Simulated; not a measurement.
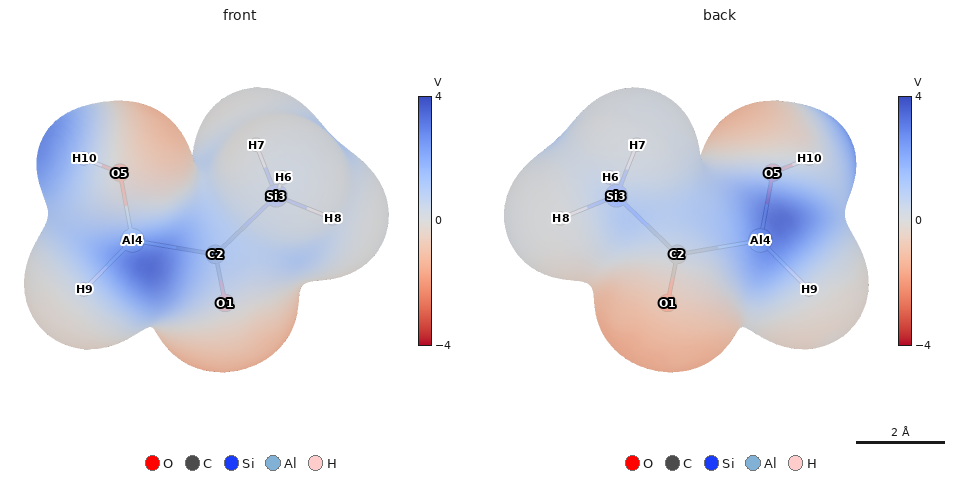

Figure. CH5AlO2Si. The molecular electrostatic potential painted on the density surface at 0.002 e/bohr³, seen from the front and from behind; red is negative and blue positive.

Geometry: PBE0-D4/def2-TZVP.

Computed with RKS PBE0-D4/def2-TZVPP.

Input file:

```
crystal:
  periodic: [false, false, false]
  atoms:
    - {symbol: O, position_ang: [-1.827688, -1.201911, 0.482867]}
    - {symbol: C, position_ang: [-0.785377, -0.619586, 0.239411]}
    - {symbol: Si, position_ang: [0.923521, -1.513694, 0.437400]}
    - {symbol: Al, position_ang: [-0.983621, 1.307680, -0.370003]}
    - {symbol: O, position_ang: [0.479336, 2.094280, -0.700489]}
    - {symbol: H, position_ang: [1.730208, -0.730512, 1.412345]}
    - {symbol: H, position_ang: [1.609966, -1.468827, -0.882244]}
    - {symbol: H, position_ang: [0.758812, -2.916219, 0.897867]}
    - {symbol: H, position_ang: [-2.398422, 1.999742, -0.518369]}
    - {symbol: H, position_ang: [0.576264, 2.997847, -0.995886]}
basis:
  gaussian: {orbitals: def2-TZVPP}
hamiltonian: {xc: pbe0, dispersion: d4}
output: {orbitals: {seedname: orbitals}}
```

Command:

```sh
dft run in.yaml --threads 4 --pin off --events-out ev --progress --plain --max-ram 10444MiB
```

**Describe the electrostatic potential map.**

The most negative region (about −1.4 V) lies over O1, the most positive (about +3.4 V) over Al4. O1 is a likely acceptor of a hydrogen bond.

Timing: the PBE0-D4/def2-TZVPP single point behind this (10 atoms in its input) took 1.9 s (wall time) on 4 threads of Intel Xeon Platinum 8488C. The host was shared, so the time is rough. The program was a development build.
